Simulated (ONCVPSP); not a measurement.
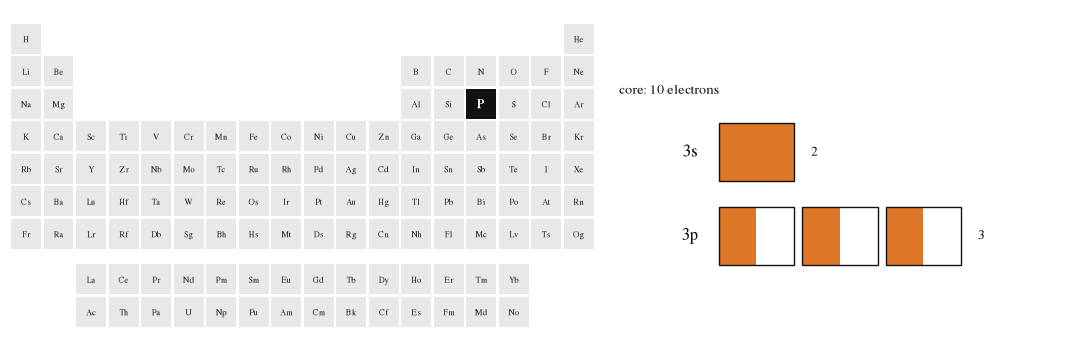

Left, the place of phosphorus in the periodic table; right, the valence shells of the reference configuration: a box for each of the 2l + 1 orbitals, shaded by the share of the shell that is filled, with the electron count at the right.

## Pseudopotential generation for P

- system: phosphorus (P, Z = 15), core [Ne], reference valence 3s2 3p3, valence charge 5.
- method: ONCV potential, revPBE, scalar-relativistic, made with ONCVPSP 4.0.1

### The input
```
# ATOM AND REFERENCE CONFIGURATION
# atsym  z   nc   nv     iexc    psfile
  P 15.00    3    2  -102130      upf
#
#   n    l    f
    1    0    2.00
    2    0    2.00
    2    1    6.00
    3    0    2.00
    3    1    3.00
#
# PSEUDOPOTENTIAL AND OPTIMIZATION
# lmax
    1
#
#   l,   rc,      ep,       ncon, nbas, qcut
    0    1.25    0.00    3    7    6.60
    1    2.00    0.00    4    7    4.60
#
# LOCAL POTENTIAL
# lloc, lpopt,  rc(5),   dvloc0
    4    4    1.15    0.00
#
# VANDERBILT-KLEINMAN-BYLANDER PROJECTORs
# l, nproj, debl
    0    2    2.80
    1    2    3.80
#
# MODEL CORE CHARGE
# icmod, fcfact, rcfact
    2    0.55    0.70
#
# LOG DERIVATIVE ANALYSIS
# epsh1, epsh2, depsh
   -2.00    5.00    0.02
#
# OUTPUT GRID
# rlmax, drl
    6.00    0.01
#
# TEST CONFIGURATIONS
# ncnf
    4
# nvcnf
#   n    l    f
    2
    3    0    2.00
    3    1    2.00
#
    2
    3    0    2.00
    3    1    1.00
#
    2
    3    0    2.00
    3    1    0.00
#
    2
    3    0    1.00
    3    1    0.00
#
```

Command:
```bash
oncvpsp.x < P.dat > P.out
```

### The program's output (extracts)
```
ONCVPSP  (Optimized Norm-Conservinng Vanderbilt PSeudopotential)
scalar-relativistic version 4.0.1

#   n    l    f        energy (Ha)
    1    0    2.00    -7.6606927E+01
    2    0    2.00    -6.3979978E+00
    2    1    6.00    -4.5734646E+00
    3    0    2.00    -5.1234722E-01
    3    1    3.00    -2.0141990E-01

Reference configufation results
  iterations    24
  all-electron total energy (Ha)   -3.41998661D+02

Begin loop to  construct optimized pseudo wave functions
and semi-local pseudopoentials for all angular momenta

   Wellstate for l =  0  n =  5
     eigenvalue =   2.2877
     asymptotic potential =   2.7877
     half-point radius =  3.4600

Calculating optimized projector #   1

 for l=   0

    Fraction of norm inside rc  0.172202
    Optimizing pswf for qcut=   6.59 a_B^-1,  ecut=  21.69 Ha
    Residual kinetic energy error=  1.51D-04 Ha

    Energy error per electron        Cutoff
         Ha          eV             Ha
         0.01000     0.27211        6.62
         0.00100     0.02721        9.89
         0.00010     0.00272       34.81
         0.00001     0.00027      125.33

Calculating optimized projector #   2

 for l=   0

    Fraction of norm inside rc  0.078645
    Optimizing pswf for qcut=   6.59 a_B^-1,  ecut=  21.69 Ha
    Residual kinetic energy error=  8.30D-04 Ha

    Energy error per electron        Cutoff
         Ha          eV             Ha
         0.01000     0.27211       13.68
         0.00100     0.02721       21.02
         0.00010     0.00272      100.01
         0.00001     0.00027      169.44

   Wellstate for l =  1  n =  6
     eigenvalue =   3.5986
     asymptotic potential =   4.0986
     half-point radius =  3.9942

Calculating optimized projector #   1

 for l=   1

    Fraction of norm inside rc  0.420209
    Optimizing pswf for qcut=   4.61 a_B^-1,  ecut=  10.61 Ha
    Residual kinetic energy error=  3.96D-05 Ha

    Energy error per electron        Cutoff
         Ha          eV             Ha
         0.01000     0.27211        2.93
         0.00100     0.02721        4.26
         0.00010     0.00272        8.67
         0.00001     0.00027       26.39

Calculating optimized projector #   2

 for l=   1

    Fraction of norm inside rc  0.126767
    Optimizing pswf for qcut=   4.61 a_B^-1,  ecut=  10.61 Ha
    Residual kinetic energy error=  9.44D-04 Ha

    Energy error per electron        Cutoff
         Ha          eV             Ha
         0.01000     0.27211        6.88
         0.00100     0.02721       10.62
         0.00010     0.00272       34.88
         0.00001     0.00027       47.79

Construct Vanderbilt / Kleinmman-Bylander projectors

B matrix Hermiticity error, ll=   0
   1   2   -1.2790E-04

  Orthonormal projector coefficients -8.9211E+00  3.7246E+00

B matrix Hermiticity error, ll=   1
   1   2    9.6843E-05

  Orthonormal projector coefficients  3.7426E+00  5.4385E-01

Model core correction analysis
  based on d2Exc/dn_idn_j

d2excae - all-electron derivatives

   -3.699119D-02   -2.903010D-02
   -2.903128D-02   -2.723657D-02

d2excps - pseudofunction derivatives with no core correction

   -3.796770D-02   -2.962644D-02
   -2.962845D-02   -2.747746D-02

rms 2nd derivative error    6.564761E-04

amplitude prefactor, scale prefactor
   18.3049    1.0905

d2excps - pseudofunction derivatives with core correction

   -3.817984D-02   -2.979142D-02
   -2.979342D-02   -2.763720D-02

rms 2nd derivative error    8.267205E-04

Pseudoatom total energy   -6.427777

Diagnostic tests using Vanderbilt-Kleinman-Bylander pseudopotentials
  1 or more projectors used as specified by nproj input data

   l    rcore       rmatch      e in        delta e   norm test  slope test

   0   1.2529184   1.2909597  -0.5123472  -0.0000567   0.9999972   1.0002709
run_diag: lschvkbbe ERROR   2   1   0  60  2.28765279E+00  2.00888751E+00
   0   1.2529184   1.2909597   2.2876528  -0.2787653   0.1550620   0.1925936

   1   2.0098483   2.0708716  -0.2014199  -0.0000008   1.0000122   1.0000253
   1   2.0098483   2.0708716   3.5985801   0.0000668   1.0001073   1.0001073

 Testing for bound ghosts
   n   l    E NL Schr. Eq   E Basis Diag.   E Cutoff

       0                       -4.988867    118.13  WARNING - GHOST(-)
   1   0       -0.512404       -0.473857    118.13

   2   1       -0.201421       -0.196008     54.74

 Testing for highly-localized positive-energy ghosts
       l    <radius>/rc     E Basis Diag.   E Cutoff

Test configuration 0

   n   l     f        eae           eps        diff
   1   0  2.0000  -76.60692672
   2   0  2.0000   -6.39799778
   2   1  6.0000   -4.57346459
   3   0  2.0000   -0.51234722   -0.51240389   -5.67D-05
   3   1  3.0000   -0.20141990   -0.20142074   -8.40D-07

    Total energies and differences
      AE_ref= -3.41998661D+02  AE_tst= -3.41998661D+02  dif=  0.00D+00
      PS_ref= -6.42777676D+00  PS_tst= -6.42777676D+00  dif= -8.88D-16
      PSP excitation error=  8.88D-16

Test configuration 1

   n   l     f        eae           eps        diff
   1   0  2.0000  -77.00564727
   2   0  2.0000   -6.78896001
   2   1  6.0000   -4.96514519
   3   0  2.0000   -0.85507114   -0.85494510    1.26D-04
   3   1  2.0000   -0.52165960   -0.52156319    9.64D-05

    Total energies and differences
      AE_ref= -3.41998661D+02  AE_tst= -3.41641922D+02  dif=  3.57D-01
      PS_ref= -6.42777676D+00  PS_tst= -6.07104640D+00  dif=  3.57D-01
      PSP excitation error=  9.01D-06

Test configuration 2

   n   l     f        eae           eps        diff
   1   0  2.0000  -77.49640122
   2   0  2.0000   -7.26307533
   2   1  6.0000   -5.44069573
   3   0  2.0000   -1.24693626   -1.24617065    7.66D-04
   3   1  1.0000   -0.89112245   -0.89055262    5.70D-04

    Total energies and differences
      AE_ref= -3.41998661D+02  AE_tst= -3.40939090D+02  dif=  1.06D+00
      PS_ref= -6.42777676D+00  PS_tst= -5.36846431D+00  dif=  1.06D+00
      PSP excitation error=  2.59D-04

Test configuration 3

   n   l     f        eae           eps        diff
   1   0  2.0000  -78.06980877
   2   0  2.0000   -7.80928507
   2   1  6.0000   -5.98918599
   3   0  2.0000   -1.67407781   -1.67175525    2.32D-03

    Total energies and differences
      AE_ref= -3.41998661D+02  AE_tst= -3.39847621D+02  dif=  2.15D+00
      PS_ref= -6.42777676D+00  PS_tst= -4.27805137D+00  dif=  2.15D+00
      PSP excitation error=  1.32D-03

Test configuration 4

   n   l     f        eae           eps        diff
   1   0  2.0000  -78.75841751
   2   0  2.0000   -8.46048124
   2   1  6.0000   -6.64275866
   3   0  1.0000   -2.14175209   -2.13507720    6.67D-03

    Total energies and differences
      AE_ref= -3.41998661D+02  AE_tst= -3.37940521D+02  dif=  4.06D+00
      PS_ref= -6.42777676D+00  PS_tst= -2.37516116D+00  dif=  4.05D+00
      PSP excitation error=  5.52D-03
```

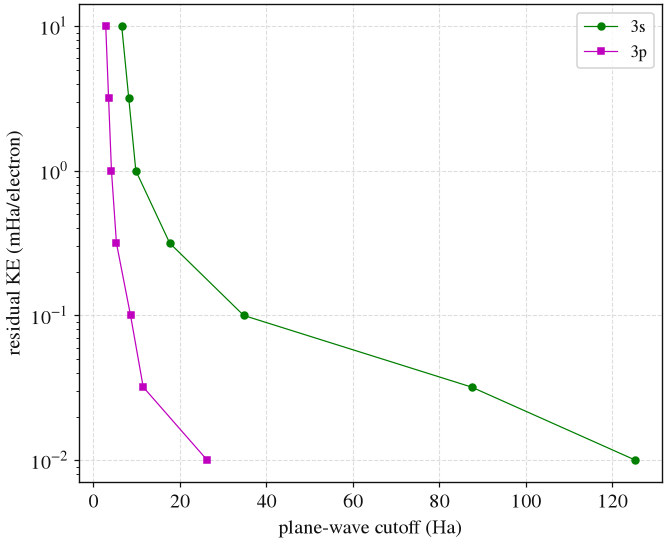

Residual kinetic energy of the pseudo-waves (the first of each channel, and further valence shells) beyond the plane-wave cutoff, as the generator prints it.

- Hardest wave at 1 mHa per electron: 3s, with rc = 1.25 bohr and qcut = 6.6 1/bohr. The optimisation minimises, but can't always remove, the kinetic energy above qcut²/2 = 21.8 Ha, and a larger rc would as a rule soften the wave at some cost in transferability.
- Cutoffs for 1 mHa per electron: 3s: 9.9 Ha; 3p: 4.3 Ha.
- Cutoffs for the occupied states: 9.9 Ha for 1 mHa and 35 Ha for 0.1 mHa per electron. The first is set by 3s. The potential isn't sound: its ghost test gives GHOST(-) flagged for s at -135.8 eV; no localised positive-energy state flagged.

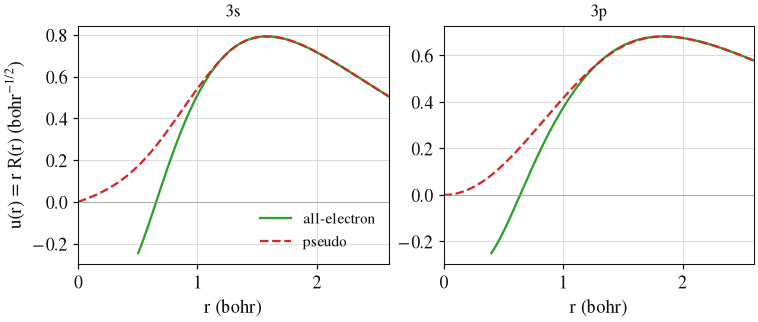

All-electron valence functions (solid) with their pseudo partners (dashed). The innermost oscillations of some all-electron curves aren't drawn. Reference configuration 3s2 3p3.

- Matching radii: 3s at 1.25 bohr; 3p at 2.00 bohr. The curves merge smoothly, so the plot gives these only roughly.
- Nodes of the pseudo-waves: 3s has no node; 3p has no node.
- Cutoffs needed: 9.9 Ha (loose) and 35 Ha (tight), as the cutoffs at which the residual kinetic energy of the hardest occupied pseudo-wave falls to 1 and 0.1 mHa per electron.

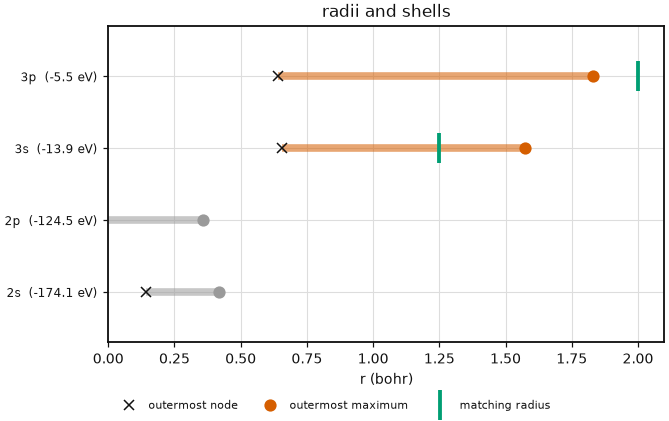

Outer shells of the all-electron reference atom: each bar runs from the outermost node (or the nucleus) to the outermost maximum of u(r); the tick is the radius chosen for the pseudo-wave. Shells without a tick have no pseudo-wave of their own. Levels, nodes and maxima are from ld1.x, scalar-relativistic.

- Radii against the shells: 3s: 1.25 bohr, between node and maximum; 3p: 2.00 bohr, outside the maximum.

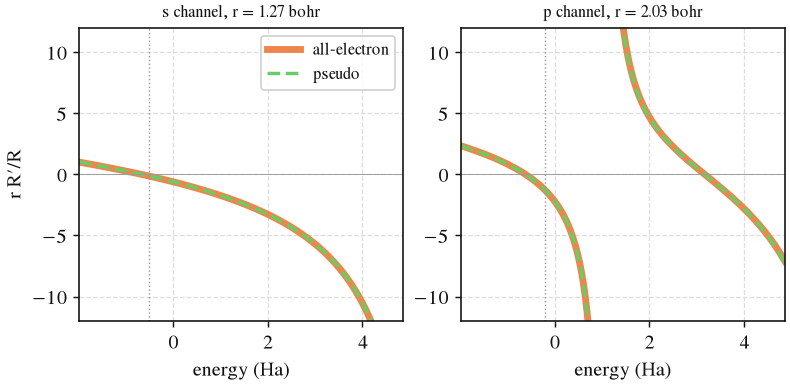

Logarithmic derivatives r R′/R at the test radius against energy, all-electron atom (solid) and pseudo-atom (dashed). Here R(r) is the radial function. The dotted line marks the reference energy of the channel. Not drawn: d: not judged; f: not judged.

- Poles, where the radial function vanishes at the test radius: s: all-electron at no energy in the range, pseudo at no energy in the range; p: all-electron at 1.0 Ha, pseudo at 1.0 Ha.
- Ghost states: the plot shows none: pseudo and all-electron curves have the same branches in all channels drawn. The separate test gives: GHOST(-) flagged for s at -135.8 eV; no localised positive-energy state flagged. The bound ghosts lie below the range of the plot.
- Zeros of the logarithmic derivative: s: all-electron -0.7 Ha, pseudo -0.7 Ha; p: all-electron -0.6 and 3.2 Ha, pseudo -0.6 and 3.2 Ha.

### Summary

- outcome: generated, with a ghost state
- cutoffs needed: 9.9 Ha and 35 Ha (the cutoffs at which the residual kinetic energy of the hardest occupied pseudo-wave falls to 1 and 0.1 mHa per electron)
- ghost test: GHOST(-) flagged for s at -135.8 eV; no localised positive-energy state flagged
- largest excitation error: +150 meV (all-electron minus pseudo) for 3s1 3p0, out of 4 test configurations
- rms error of d²Exc/dni dnj: 0.66 mHa without and 0.83 mHa with the model core
- range over which the phases arctan(r R′/R) at the test radius agree within 0.05 rad (a looser test near the poles than one of phase shifts): s: over the whole range computed; p: over the whole range computed; d: not judged, local potential alone; f: not judged, local potential alone
- hardware: 1 CPU thread, shared host
- wall time: 1.9 s

### Notes

The potential has a bound ghost state, so it can't be used as it stands.
